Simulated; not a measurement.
# ScBr₃ monolayer from above and from the side

ScBr₃ monolayer; a = 6.665 Å in the plane. Cell and atoms were relaxed with PBE with D3(BJ) dispersion.

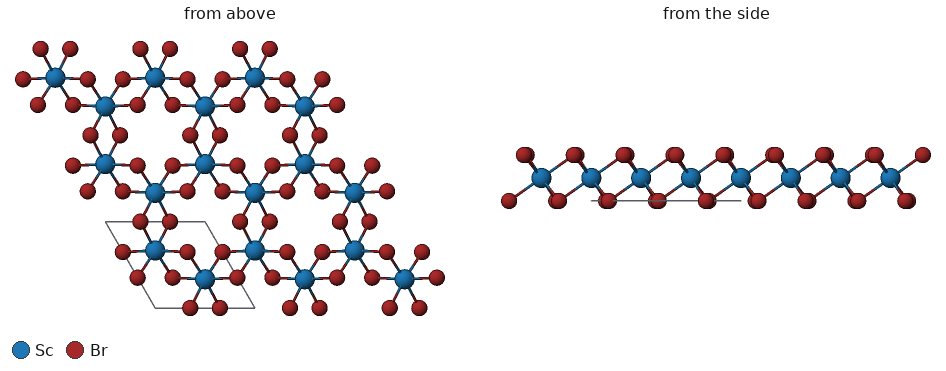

From bottom to top the planes hold Br, Sc, Br, and the layer measures 3.07 Å from the lowest to the highest nuclei. Each Sc has six Br neighbours, 2.65 Å away, at the corners of an octahedron. Seen from above, the upper and lower neighbours of Sc show at different places, turned by about 60°, which tells the octahedron from a prism.

The run (cell relaxation, PBE-D3(BJ), ScBr3, 8 atoms, k-mesh 6×6×1, cutoff 420 eV) took 49 s on 4 threads of AMD EPYC 7R43 (Zen 3), shared host.
